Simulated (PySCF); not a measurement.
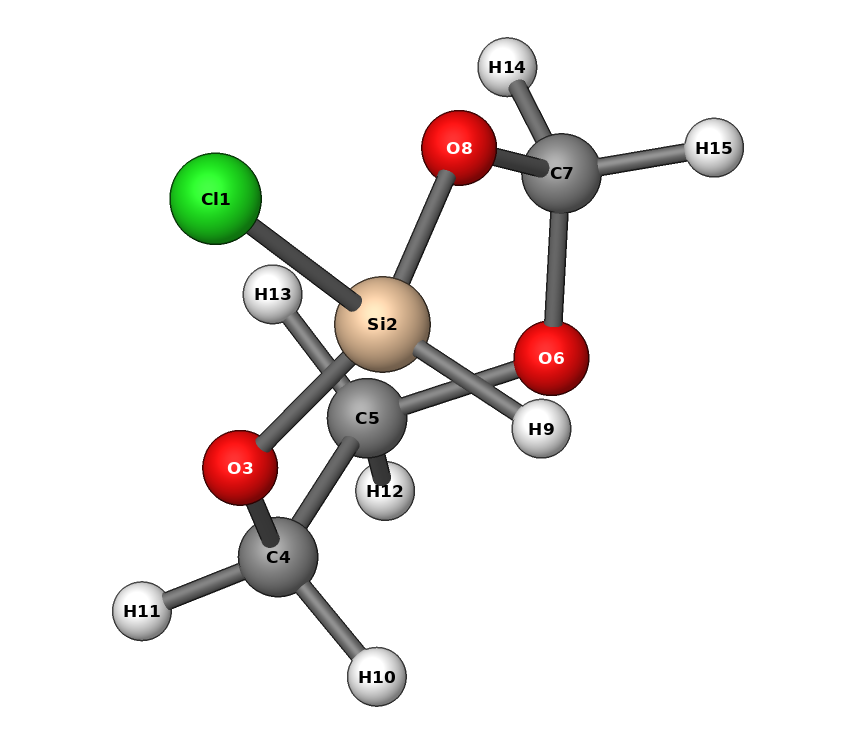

The questions are on isotropic NMR shieldings of the C atoms. The computed structure is the end point of a GFN2-xTB optimisation. No frequency run is at hand to confirm it as a minimum. Properties computed with GIAO PBE0/pcSseg-1 NMR shielding, non-relativistic, gas phase (PySCF 2.14.0).

Give the isotropic NMR shieldings of the C atoms atom by atom.

| atom | σ (ppm) |
| --- | --- |
| C4 | 117.9 |
| C5 | 110.0 |
| C7 | 91.6 |

The geometry is semi-empirical. Around Si such bond lengths and angles can be off by a tenth of an ångström or more and by several degrees, and values that hang on the shape move with them.

Timing: the PBE0/pcSseg-1 NMR shielding run behind this (15 atoms in its input) took 67 s on one thread of Arm Neoverse N1, with a peak memory of 0.83 GiB. The host was shared with other jobs.
